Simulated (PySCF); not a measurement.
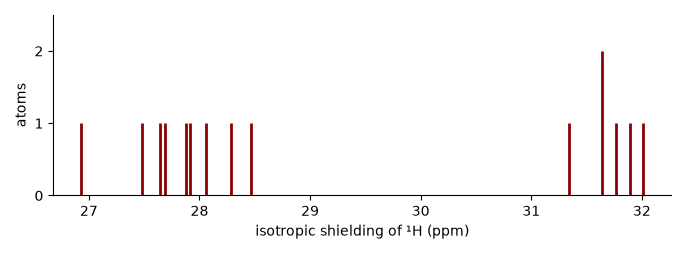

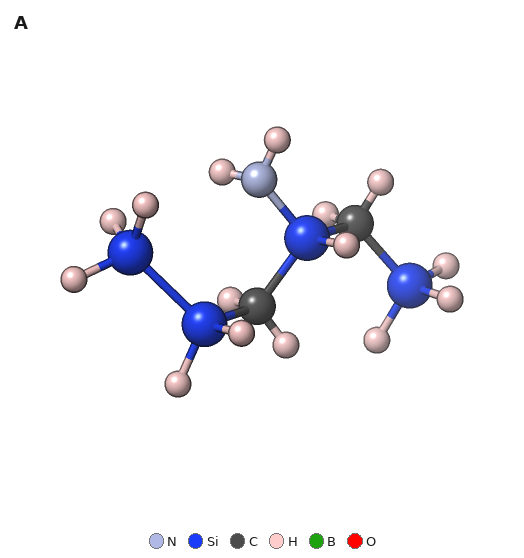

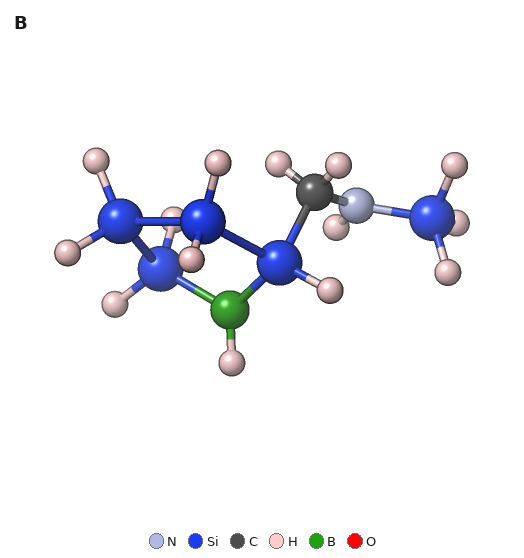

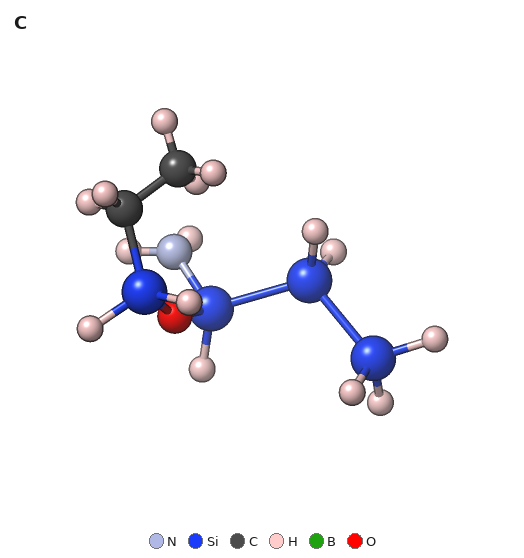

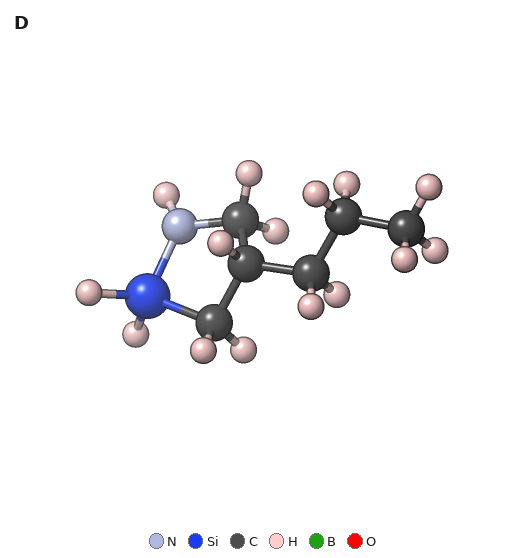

The sticks are computed shieldings of one of the molecules, for one fixed geometry (GFN2-xTB) with near-equal lines merged to their mean. Low shielding means a high chemical shift. Method: GIAO PBE0/pcSseg-1 NMR shielding, non-relativistic, gas phase (PySCF 2.14.0).

### Which molecule gives this pattern?

A, `N[Si@H](C[SiH3])C[SiH2][SiH3]`. Its 15 H atoms give lines at 26.93, 27.48, 27.64, 27.68, 27.88, 27.92, 28.06, 28.28, 28.47, 31.34, 31.64 (2 atoms), 31.77, 31.89, 32.01 ppm.

The geometry is semi-empirical. Around B, Si such bond lengths and angles can be off by a tenth of an ångström or more and by several degrees, and values that hang on the shape move with them.

Timing: 4 timed runs behind this (PBE0/pcSseg-1 NMR shielding; inputs of 22 to 23 atoms) needed 92 s to 3.4 min of wall time each, on one thread of AMD EPYC or Intel Xeon at 2.5 GHz. The hosts were shared with other jobs.
